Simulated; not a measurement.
# Ag started in the widest void in zincblende ZnS, 65 atoms, charge +1, part 2 of 2

PAW.

### 3 HSE06 on the final geometry

The input, in.yaml:

```yaml
crystal:
  lattice:
    - [10.712536, 0.000000, 0.000000]
    - [0.000000, 10.712536, 0.000000]
    - [0.000000, 0.000000, 10.712536]
  atoms:
    - { symbol: Zn, position: [0.000188, 0.000453, 0.000479] }
    - { symbol: Zn, position: [0.999866, 0.000147, 0.499163] }
    - { symbol: Zn, position: [0.000178, 0.500515, 0.000342] }
    - { symbol: Zn, position: [0.000039, 0.500304, 0.499478] }
    - { symbol: Zn, position: [0.500169, 0.000520, 0.000316] }
    - { symbol: Zn, position: [0.500081, 0.000463, 0.499460] }
    - { symbol: Zn, position: [0.500062, 0.500893, 0.008866] }
    - { symbol: Zn, position: [0.499798, 0.500222, 0.490620] }
    - { symbol: Zn, position: [0.249321, 0.249631, 0.000813] }
    - { symbol: Zn, position: [0.240177, 0.240577, 0.489982] }
    - { symbol: Zn, position: [0.241210, 0.759285, 0.008696] }
    - { symbol: Zn, position: [0.249309, 0.751355, 0.499041] }
    - { symbol: Zn, position: [0.758999, 0.241451, 0.008832] }
    - { symbol: Zn, position: [0.750990, 0.249680, 0.499130] }
    - { symbol: Zn, position: [0.751135, 0.751434, 0.000892] }
    - { symbol: Zn, position: [0.758978, 0.759364, 0.490906] }
    - { symbol: Zn, position: [0.249537, 0.000157, 0.249625] }
    - { symbol: Zn, position: [0.249711, 0.000462, 0.749764] }
    - { symbol: Zn, position: [0.249712, 0.500316, 0.249858] }
    - { symbol: Zn, position: [0.240692, 0.500391, 0.749798] }
    - { symbol: Zn, position: [0.750855, 0.000442, 0.249875] }
    - { symbol: Zn, position: [0.750562, 0.000568, 0.749873] }
    - { symbol: Zn, position: [0.750551, 0.500458, 0.249997] }
    - { symbol: Zn, position: [0.758926, 0.500789, 0.750010] }
    - { symbol: Zn, position: [0.999821, 0.249640, 0.249631] }
    - { symbol: Zn, position: [0.000045, 0.250064, 0.749771] }
    - { symbol: Zn, position: [0.000175, 0.750942, 0.249919] }
    - { symbol: Zn, position: [0.000197, 0.750908, 0.749968] }
    - { symbol: Zn, position: [0.500042, 0.250039, 0.249900] }
    - { symbol: Zn, position: [0.499665, 0.241310, 0.749528] }
    - { symbol: Zn, position: [0.500202, 0.750865, 0.249945] }
    - { symbol: Zn, position: [0.500154, 0.759559, 0.750205] }
    - { symbol: S, position: [0.124704, 0.124910, 0.125009] }
    - { symbol: S, position: [0.123280, 0.123621, 0.625356] }
    - { symbol: S, position: [0.123743, 0.624508, 0.125997] }
    - { symbol: S, position: [0.123735, 0.626655, 0.623331] }
    - { symbol: S, position: [0.624297, 0.123859, 0.126170] }
    - { symbol: S, position: [0.626323, 0.124170, 0.623516] }
    - { symbol: S, position: [0.626547, 0.626661, 0.125970] }
    - { symbol: S, position: [0.632511, 0.633318, 0.617448] }
    - { symbol: S, position: [0.373904, 0.374024, 0.125713] }
    - { symbol: S, position: [0.365723, 0.366686, 0.615881] }
    - { symbol: S, position: [0.375807, 0.876424, 0.125859] }
    - { symbol: S, position: [0.373822, 0.876354, 0.623452] }
    - { symbol: S, position: [0.876279, 0.375997, 0.125968] }
    - { symbol: S, position: [0.875894, 0.374140, 0.623628] }
    - { symbol: S, position: [0.875460, 0.875595, 0.125067] }
    - { symbol: S, position: [0.876229, 0.876482, 0.625482] }
    - { symbol: S, position: [0.375627, 0.123677, 0.373129] }
    - { symbol: S, position: [0.373752, 0.124099, 0.876112] }
    - { symbol: S, position: [0.373699, 0.626679, 0.373462] }
    - { symbol: S, position: [0.367764, 0.633035, 0.882234] }
    - { symbol: S, position: [0.875194, 0.124968, 0.374490] }
    - { symbol: S, position: [0.876362, 0.123902, 0.874045] }
    - { symbol: S, position: [0.876311, 0.624563, 0.373390] }
    - { symbol: S, position: [0.876290, 0.626680, 0.876143] }
    - { symbol: S, position: [0.123253, 0.375905, 0.372977] }
    - { symbol: S, position: [0.123774, 0.373910, 0.876079] }
    - { symbol: S, position: [0.124657, 0.875566, 0.374320] }
    - { symbol: S, position: [0.123712, 0.876651, 0.873952] }
    - { symbol: S, position: [0.626341, 0.374020, 0.373579] }
    - { symbol: S, position: [0.632705, 0.368014, 0.882724] }
    - { symbol: S, position: [0.624286, 0.876716, 0.373283] }
    - { symbol: S, position: [0.626548, 0.876592, 0.876163] }
    - { symbol: Ag, position: [0.498604, 0.498365, 0.747982] }
  symmetry: { detect: false }
kpoints:
  mp_grid: { grid: [1, 1, 1], shift: [0.25, 0.25, 0.25] }
hamiltonian:
  xc: hse06
total_charge: 1
scf:
  occupations: { method: fermi_dirac, width: 0.01 }
output:
  forces: true
  eigenvalues: true
  populations: true
  charged_corrections: { epsilon: 8.3 }
  eigenstates: { kpoints: [[0.25, 0.25, 0.25]], e_range: [-6.0, 6.0], localisation: true }
```

Run with:

```bash
$ dft run in.yaml --threads 8 --pin off --max-ram 118750MiB --runs-dir r --events-out ev --progress --plain --backend cuda --devices 0,
```

From the report of the run (the log itself wasn't saved):

| item | value |
| --- | --- |
| plane waves | 23871 |
| k points | 1 |
| bands | 362 |
| electrons | 594 |
| SCF iterations | 19 |
| outer exchange loops | 2 |
| free energy (eV) | -142747.2985 |
| E at zero smearing (eV) | -142747.2985 |
| Fermi energy (eV) | 7.629 |
| largest force (eV/Å) | 0.080 on atom 30 |
| monopole term (eV) | 0.230 |

It took 32 s on 1 × NVIDIA GB300 Max-Q with 8 threads of Arm Neoverse-V2, shared host; peak host memory 4.3 GiB.

At the single k point (¼, ¼, ¼) the filled levels end at 5.564 eV and the empty ones begin at 9.688 eV, a spacing of 4.12 eV.

Frontier states and how far they spread:

| level (eV) | spin | filling | atoms sharing it | main element | its share | largest atom |
| --- | --- | --- | --- | --- | --- | --- |
| -0.56 | both | 2.00 | 27.9 | S | 0.71 | – |
| -0.45 | both | 2.00 | 41.5 | S | 0.77 | – |
| -0.37 | both | 2.00 | 39.8 | S | 0.76 | – |
| -0.37 | both | 2.00 | 39.8 | S | 0.76 | – |
| 0.00 | both | 2.00 | 47.2 | S | 0.77 | – |
| 0.00 | both | 2.00 | 47.2 | S | 0.77 | – |
| 4.12 | both | 0.00 | 31.1 | Zn | 0.45 | Ag65 (0.10) |
| 4.63 | both | 0.00 | 49.6 | Zn | 0.52 | – |

Forces by HSE06 reach 0.08 eV/Å at most on these atoms (on Zn30).

### 4 Elastic band between the two sites

Changes to in.yaml since step 3:

```diff
@@ -75,3 +75,3 @@
 hamiltonian:
-  xc: hse06
+  xc: pbesol
 total_charge: 1
@@ -79,7 +79,72 @@
   occupations: { method: fermi_dirac, width: 0.01 }
-output:
-  forces: true
-  eigenvalues: true
-  populations: true
-  charged_corrections: { epsilon: 8.3 }
-  eigenstates: { kpoints: [[0.25, 0.25, 0.25]], e_range: [-6.0, 6.0], localisation: true }
+neb:
+  images: 5
+  f_tol: 0.06
+  max_iterations: 90
+  relax_end_points: true
+  final_atoms:
+    - { symbol: Zn, position: [0.000188, 0.000453, 0.000479] }
+    - { symbol: Zn, position: [0.999866, 0.000147, 0.499163] }
+    - { symbol: Zn, position: [0.000178, 0.500515, 0.000342] }
+    - { symbol: Zn, position: [0.000039, 0.500304, 0.499478] }
+    - { symbol: Zn, position: [0.500169, 0.000520, 0.000316] }
+    - { symbol: Zn, position: [0.500081, 0.000463, 0.499460] }
+    - { symbol: Zn, position: [0.500062, 0.500893, 0.008866] }
+    - { symbol: Zn, position: [0.499798, 0.500222, 0.490620] }
+    - { symbol: Zn, position: [0.249321, 0.249631, 0.000813] }
+    - { symbol: Zn, position: [0.240177, 0.240577, 0.489982] }
+    - { symbol: Zn, position: [0.241210, 0.759285, 0.008696] }
+    - { symbol: Zn, position: [0.249309, 0.751355, 0.499041] }
+    - { symbol: Zn, position: [0.758999, 0.241451, 0.008832] }
+    - { symbol: Zn, position: [0.750990, 0.249680, 0.499130] }
+    - { symbol: Zn, position: [0.751135, 0.751434, 0.000892] }
+    - { symbol: Zn, position: [0.758978, 0.759364, 0.490906] }
+    - { symbol: Zn, position: [0.249537, 0.000157, 0.249625] }
+    - { symbol: Zn, position: [0.249711, 0.000462, 0.749764] }
+    - { symbol: Zn, position: [0.249712, 0.500316, 0.249858] }
+    - { symbol: Zn, position: [0.240692, 0.500391, 0.749798] }
+    - { symbol: Zn, position: [0.750855, 0.000442, 0.249875] }
+    - { symbol: Zn, position: [0.750562, 0.000568, 0.749873] }
+    - { symbol: Zn, position: [0.750551, 0.500458, 0.249997] }
+    - { symbol: Zn, position: [0.758926, 0.500789, 0.750010] }
+    - { symbol: Zn, position: [0.999821, 0.249640, 0.249631] }
+    - { symbol: Zn, position: [0.000045, 0.250064, 0.749771] }
+    - { symbol: Zn, position: [0.000175, 0.750942, 0.249919] }
+    - { symbol: Zn, position: [0.000197, 0.750908, 0.749968] }
+    - { symbol: Zn, position: [0.500042, 0.250039, 0.249900] }
+    - { symbol: Zn, position: [0.499665, 0.241310, 0.749528] }
+    - { symbol: Zn, position: [0.500202, 0.750865, 0.249945] }
+    - { symbol: Zn, position: [0.500154, 0.759559, 0.750205] }
+    - { symbol: S, position: [0.124704, 0.124910, 0.125009] }
+    - { symbol: S, position: [0.123280, 0.123621, 0.625356] }
+    - { symbol: S, position: [0.123743, 0.624508, 0.125997] }
+    - { symbol: S, position: [0.123735, 0.626655, 0.623331] }
+    - { symbol: S, position: [0.624297, 0.123859, 0.126170] }
+    - { symbol: S, position: [0.626323, 0.124170, 0.623516] }
+    - { symbol: S, position: [0.626547, 0.626661, 0.125970] }
+    - { symbol: S, position: [0.632511, 0.633318, 0.617448] }
+    - { symbol: S, position: [0.373904, 0.374024, 0.125713] }
+    - { symbol: S, position: [0.365723, 0.366686, 0.615881] }
+    - { symbol: S, position: [0.375807, 0.876424, 0.125859] }
+    - { symbol: S, position: [0.373822, 0.876354, 0.623452] }
+    - { symbol: S, position: [0.876279, 0.375997, 0.125968] }
+    - { symbol: S, position: [0.875894, 0.374140, 0.623628] }
+    - { symbol: S, position: [0.875460, 0.875595, 0.125067] }
+    - { symbol: S, position: [0.876229, 0.876482, 0.625482] }
+    - { symbol: S, position: [0.375627, 0.123677, 0.373129] }
+    - { symbol: S, position: [0.373752, 0.124099, 0.876112] }
+    - { symbol: S, position: [0.373699, 0.626679, 0.373462] }
+    - { symbol: S, position: [0.367764, 0.633035, 0.882234] }
+    - { symbol: S, position: [0.875194, 0.124968, 0.374490] }
+    - { symbol: S, position: [0.876362, 0.123902, 0.874045] }
+    - { symbol: S, position: [0.876311, 0.624563, 0.373390] }
+    - { symbol: S, position: [0.876290, 0.626680, 0.876143] }
+    - { symbol: S, position: [0.123253, 0.375905, 0.372977] }
+    - { symbol: S, position: [0.123774, 0.373910, 0.876079] }
+    - { symbol: S, position: [0.124657, 0.875566, 0.374320] }
+    - { symbol: S, position: [0.123712, 0.876651, 0.873952] }
+    - { symbol: S, position: [0.626341, 0.374020, 0.373579] }
+    - { symbol: S, position: [0.632705, 0.368014, 0.882724] }
+    - { symbol: S, position: [0.624286, 0.876716, 0.373283] }
+    - { symbol: S, position: [0.626548, 0.876592, 0.876163] }
+    - { symbol: Ag, position: [0.623604, 0.623365, 0.872982] }
```

Run with:

```bash
$ dft run in.yaml --threads 8 --pin off --max-ram 118750MiB --runs-dir r --events-out ev --progress --plain --backend cuda --devices 0,
```

Only the run's report was kept, not its log:

| item | value |
| --- | --- |
| plane waves | 23871 |
| k points | 1 |
| bands | 362 |
| electrons | 594 |
| SCF iterations of the last step | 8 |
| free energy (eV) | -140885.3561 |
| E at zero smearing (eV) | -140885.3561 |
| Fermi energy (eV) | 7.597 |
| largest force (eV/Å) | 0.029 on atom 52 |

It took 40 s on 1 × NVIDIA GB300 Max-Q with 8 threads of Arm Neoverse-V2, shared host; peak host memory 2.8 GiB.

Images of the final band:

| image | path (Å) | energy (eV) | Ag65: x | y | z (Å) |
| --- | --- | --- | --- | --- | --- |
| 0 | 0.00 | 0.000 | 5.342 | 5.339 | 8.014 |
| 1 | 0.45 | 0.077 | 5.524 | 5.525 | 8.198 |
| 2 | 0.91 | 0.236 | 5.758 | 5.760 | 8.433 |
| 3 | 1.36 | 0.302 | 6.005 | 6.007 | 8.680 |
| 4 | 1.82 | 0.231 | 6.262 | 6.264 | 8.937 |
| 5 | 2.29 | 0.083 | 6.505 | 6.508 | 9.181 |
| 6 | 2.76 | 0.005 | 6.696 | 6.699 | 9.371 |

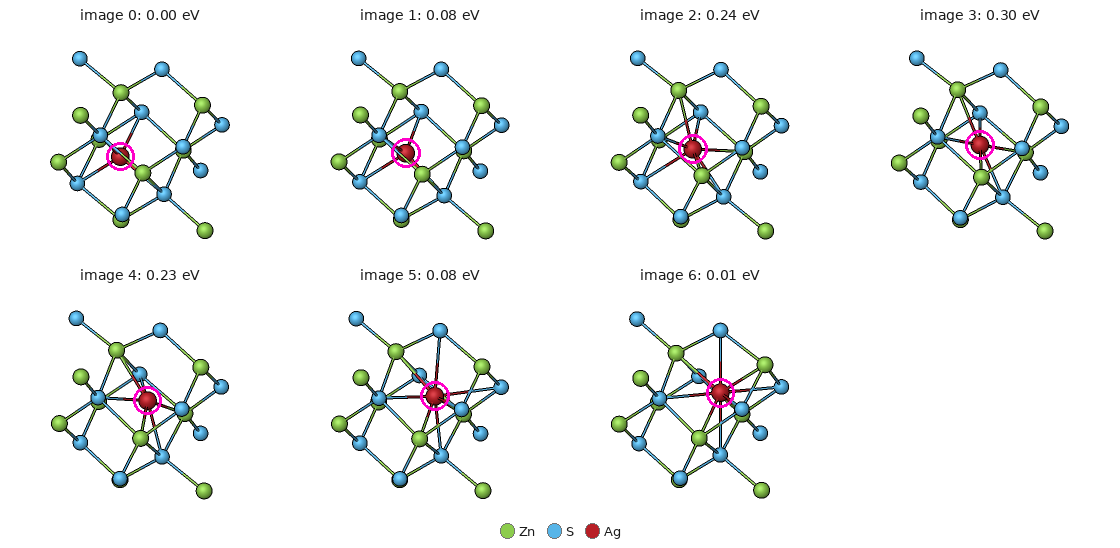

The atoms about the path in each image; Ag65 is ringed.

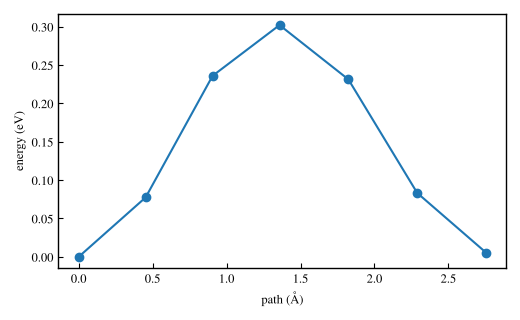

Energy along the path.

At the highest image the nearest atoms to Ag65 are S62 at 2.40 Å, S40 at 2.40 Å, S52 at 2.40 Å, Zn24 at 2.51 Å, Zn7 at 2.51 Å.

The barrier read from these images is 0.30 eV, at the single k point (¼, ¼, ¼) in a cell of 65 atoms.

### 5 HSE06 single point

The input, in.yaml:

```yaml
crystal:
  lattice:
    - [10.712536, 0.000000, 0.000000]
    - [0.000000, 10.712536, 0.000000]
    - [0.000000, 0.000000, 10.712536]
  atoms:
    - { symbol: Zn, position: [0.998575, 0.998900, 0.000530] }
    - { symbol: Zn, position: [0.002073, 0.002404, 0.499041] }
    - { symbol: Zn, position: [0.001786, 0.500409, 0.000400] }
    - { symbol: Zn, position: [0.001814, 0.501012, 0.496638] }
    - { symbol: Zn, position: [0.500081, 0.002119, 0.000400] }
    - { symbol: Zn, position: [0.500679, 0.002130, 0.496644] }
    - { symbol: Zn, position: [0.491787, 0.492207, 0.023450] }
    - { symbol: Zn, position: [0.500158, 0.500501, 0.495602] }
    - { symbol: Zn, position: [0.245690, 0.246023, 0.997465] }
    - { symbol: Zn, position: [0.252831, 0.253153, 0.502582] }
    - { symbol: Zn, position: [0.244098, 0.761304, 0.010731] }
    - { symbol: Zn, position: [0.245694, 0.748047, 0.495451] }
    - { symbol: Zn, position: [0.760985, 0.244420, 0.010739] }
    - { symbol: Zn, position: [0.747700, 0.246018, 0.495443] }
    - { symbol: Zn, position: [0.747711, 0.748055, 0.997474] }
    - { symbol: Zn, position: [0.760981, 0.761308, 0.493850] }
    - { symbol: Zn, position: [0.249288, 0.002404, 0.251828] }
    - { symbol: Zn, position: [0.246882, 0.002136, 0.750432] }
    - { symbol: Zn, position: [0.246879, 0.501009, 0.251566] }
    - { symbol: Zn, position: [0.245855, 0.500496, 0.749916] }
    - { symbol: Zn, position: [0.750775, 0.998901, 0.248328] }
    - { symbol: Zn, position: [0.750639, 0.002115, 0.749837] }
    - { symbol: Zn, position: [0.750639, 0.500411, 0.251539] }
    - { symbol: Zn, position: [0.773733, 0.492174, 0.741566] }
    - { symbol: Zn, position: [0.002072, 0.249615, 0.251829] }
    - { symbol: Zn, position: [0.001810, 0.247218, 0.750438] }
    - { symbol: Zn, position: [0.998574, 0.751106, 0.248327] }
    - { symbol: Zn, position: [0.001789, 0.750978, 0.749834] }
    - { symbol: Zn, position: [0.500680, 0.247222, 0.251557] }
    - { symbol: Zn, position: [0.500161, 0.246170, 0.749924] }
    - { symbol: Zn, position: [0.500080, 0.750978, 0.251546] }
    - { symbol: Zn, position: [0.491803, 0.773998, 0.741619] }
    - { symbol: S, position: [0.122923, 0.123252, 0.124892] }
    - { symbol: S, position: [0.126262, 0.126597, 0.623550] }
    - { symbol: S, position: [0.124003, 0.625705, 0.125859] }
    - { symbol: S, position: [0.123273, 0.624821, 0.623553] }
    - { symbol: S, position: [0.625376, 0.124328, 0.125868] }
    - { symbol: S, position: [0.624488, 0.123597, 0.623551] }
    - { symbol: S, position: [0.624229, 0.624566, 0.126653] }
    - { symbol: S, position: [0.630924, 0.631341, 0.609393] }
    - { symbol: S, position: [0.366252, 0.366595, 0.130337] }
    - { symbol: S, position: [0.378201, 0.378524, 0.627952] }
    - { symbol: S, position: [0.377011, 0.879014, 0.128438] }
    - { symbol: S, position: [0.366259, 0.880911, 0.616022] }
    - { symbol: S, position: [0.878686, 0.377343, 0.128442] }
    - { symbol: S, position: [0.880586, 0.366584, 0.616004] }
    - { symbol: S, position: [0.872128, 0.872456, 0.121882] }
    - { symbol: S, position: [0.878684, 0.879016, 0.626767] }
    - { symbol: S, position: [0.373800, 0.126594, 0.376018] }
    - { symbol: S, position: [0.373788, 0.123595, 0.874247] }
    - { symbol: S, position: [0.373788, 0.624823, 0.373022] }
    - { symbol: S, position: [0.359677, 0.631314, 0.880702] }
    - { symbol: S, position: [0.875135, 0.123253, 0.372679] }
    - { symbol: S, position: [0.876112, 0.124327, 0.875130] }
    - { symbol: S, position: [0.876109, 0.625704, 0.373755] }
    - { symbol: S, position: [0.876901, 0.624569, 0.873991] }
    - { symbol: S, position: [0.126264, 0.374122, 0.376022] }
    - { symbol: S, position: [0.123276, 0.374133, 0.874244] }
    - { symbol: S, position: [0.122922, 0.875469, 0.372677] }
    - { symbol: S, position: [0.124004, 0.876434, 0.875131] }
    - { symbol: S, position: [0.624486, 0.374132, 0.373027] }
    - { symbol: S, position: [0.630945, 0.359940, 0.880750] }
    - { symbol: S, position: [0.625377, 0.876439, 0.373756] }
    - { symbol: S, position: [0.624226, 0.877226, 0.873986] }
    - { symbol: Ag, position: [0.560588, 0.560787, 0.810265] }
  symmetry: { detect: false }
kpoints:
  mp_grid: { grid: [1, 1, 1], shift: [0.25, 0.25, 0.25] }
hamiltonian:
  xc: hse06
total_charge: 1
scf:
  occupations: { method: fermi_dirac, width: 0.01 }
output:
  forces: true
  eigenvalues: true
  populations: true
  charged_corrections: { epsilon: 8.3 }
  eigenstates: { kpoints: [[0.25, 0.25, 0.25]], e_range: [-6.0, 6.0], localisation: true }
```

Run with:

```bash
$ dft run in.yaml --threads 8 --pin off --max-ram 118750MiB --runs-dir r --events-out ev --progress --plain --backend cuda --devices 0,
```

Only the run's report was kept, not its log:

| item | value |
| --- | --- |
| plane waves | 23871 |
| k points | 1 |
| bands | 362 |
| electrons | 594 |
| SCF iterations | 21 |
| outer exchange loops | 3 |
| free energy (eV) | -142746.9528 |
| E at zero smearing (eV) | -142746.9528 |
| Fermi energy (eV) | 7.601 |
| largest force (eV/Å) | 0.091 on atom 32 |
| monopole term (eV) | 0.230 |

It took 34 s on 1 × NVIDIA GB300 Max-Q with 8 threads of Arm Neoverse-V2, shared host; peak host memory 4.3 GiB.

At the single k point (¼, ¼, ¼) the filled levels end at 5.617 eV and the empty ones begin at 9.579 eV, a spacing of 3.96 eV.

Frontier states and how far they spread:

| level (eV) | spin | filling | atoms sharing it | main element | its share | largest atom |
| --- | --- | --- | --- | --- | --- | --- |
| -0.47 | both | 2.00 | 42.0 | S | 0.77 | – |
| -0.41 | both | 2.00 | 40.4 | S | 0.75 | – |
| -0.41 | both | 2.00 | 40.3 | S | 0.75 | – |
| 0.00 | both | 2.00 | 38.0 | S | 0.77 | – |
| 0.00 | both | 2.00 | 38.0 | S | 0.77 | – |
| 3.96 | both | 0.00 | 23.3 | S | 0.46 | Ag65 (0.12) |
| 4.53 | both | 0.00 | 51.1 | Zn | 0.52 | – |

### 6 Outcome

What follows sums up all 2 parts.

| level | time | top filled to lowest empty (eV) |
| --- | --- | --- |
| PBEsol, relaxation | 7.1 s (GPU) | 2.81 |
| HSE06 | 32 s (GPU) | 4.12 |
| HSE06, at the band's top | 34 s (GPU) | 3.96 |

| quantity | value |
| --- | --- |
| relaxation | 5 recorded steps, 1.44 eV gained |
| largest shift | 0.21 Å (Zn10) |
| barrier forwards, backwards | 0.30, 0.30 eV |
| jump | Ag by 2.35 Å |
| band iterations | 4 |
| top less start by HSE06 | 0.35 eV |

**What this shows.** Relaxation gains 1.44 eV, with shifts up to 0.21 Å (Zn10). The PBEsol barrier is 0.30 eV forwards and 0.30 eV back, about 12 times kT at 300 K, without charge corrections. The cell's size and k points aren't converged for it. The top is a first-order saddle. On the same two geometries HSE06 gives 0.35 eV. At the same k points, PBEsol gives a spacing 1.32 eV smaller than the 4.12 eV of HSE06. In a defect cell this spacing can involve defect levels, so it need not be the gap.
